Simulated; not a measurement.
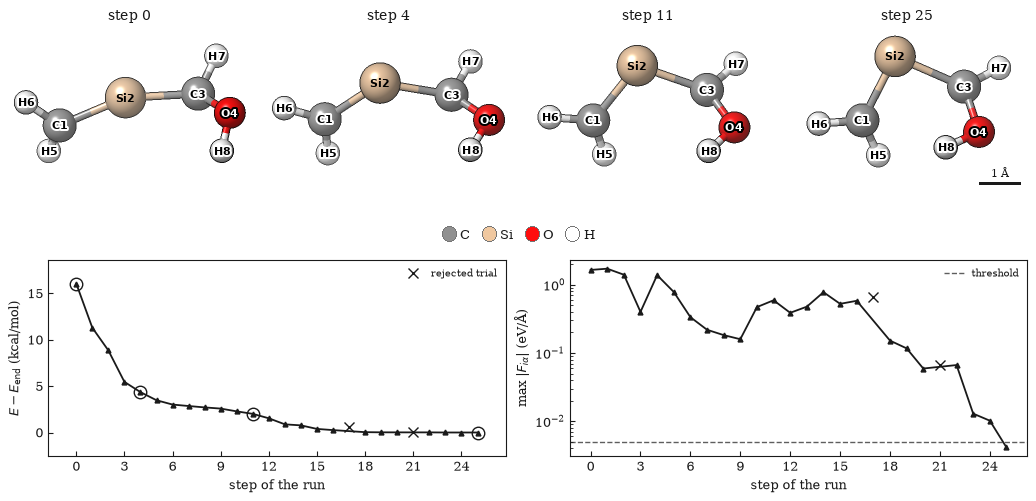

Frames of a relaxation of C₂H₄OSi, marked on the history of the run. A ball-and-stick model, seen at a tilt.

Computed with RKS PBE0-D4/def2-TZVP. Set-up: force threshold 0.005 eV/Å; at most 200 steps.

### What happens along the run?

The largest move after the best rigid fit is that of H5, 1.38 Å. By element the largest moves are H 1.38 Å, Si 1.07 Å, O 0.98 Å, C 0.67 Å. Some distances before and after: C3–O4 1.419 → 1.299 Å, Si2–C3 1.785 → 1.880 Å, O4–H8 0.961 → 0.985 Å, C1–Si2 1.755 → 1.771 Å. Bond angles that change, for instance: C1–Si2–C3 159.9° → 92.3°, Si2–C3–H7 117.6° → 128.4°, Si2–C1–H5 119.2° → 126.0°. The energy falls by 16.1 kcal/mol in 23 accepted moves (25 points after the start). The largest force component goes from 1.7 to 0.0041 eV/Å. The line search rejected the trial steps at points 17, 21 of the run, counted from 0. From step 0 to 4: Si2 moves most (0.59 Å), energy −11.7 kcal/mol. From step 4 to 11: H8 moves most (0.52 Å), energy −2.34 kcal/mol. From step 11 to 25: H8 moves most (0.57 Å), energy −2.01 kcal/mol.

| step | E − E(0), kcal/mol | largest force component, eV/Å | note |
| --- | --- | --- | --- |
| 0 | 0.00 | 1.6501 |  |
| 1 | -4.76 | 1.7215 |  |
| 2 | -7.21 | 1.4046 |  |
| 3 | -10.60 | 0.4007 |  |
| 4 | -11.70 | 1.3841 |  |
| 5 | -12.58 | 0.7853 |  |
| 6 | -13.04 | 0.3352 |  |
| 7 | -13.20 | 0.2191 |  |
| 8 | -13.35 | 0.1829 |  |
| 9 | -13.48 | 0.1592 |  |
| 10 | -13.78 | 0.4708 |  |
| 11 | -14.05 | 0.5926 |  |
| 12 | -14.53 | 0.3883 |  |
| 13 | -15.18 | 0.4776 |  |
| 14 | -15.29 | 0.7786 |  |
| 15 | -15.67 | 0.5255 |  |
| 16 | -15.80 | 0.5823 |  |
| 17 | -15.52 | 0.6546 | rejected |
| 18 | -16.02 | 0.1519 |  |
| 19 | -16.04 | 0.1168 |  |
| 20 | -16.04 | 0.0592 |  |
| 21 | -16.04 | 0.0657 | rejected |
| 22 | -16.04 | 0.0665 |  |
| 23 | -16.06 | 0.0129 |  |
| 24 | -16.06 | 0.0102 |  |
| 25 | -16.06 | 0.0041 |  |

The PBE0-D4/def2-TZVP relaxation behind this (8 atoms in its input) took 76 s of wall time on 2 threads of Arm Neoverse V2. Command: `dft run in.yaml --threads 2 --pin off --events-out ev --progress --plain --max-ram 4352MiB`. The host was shared, so the time is rough. The program was a development build.
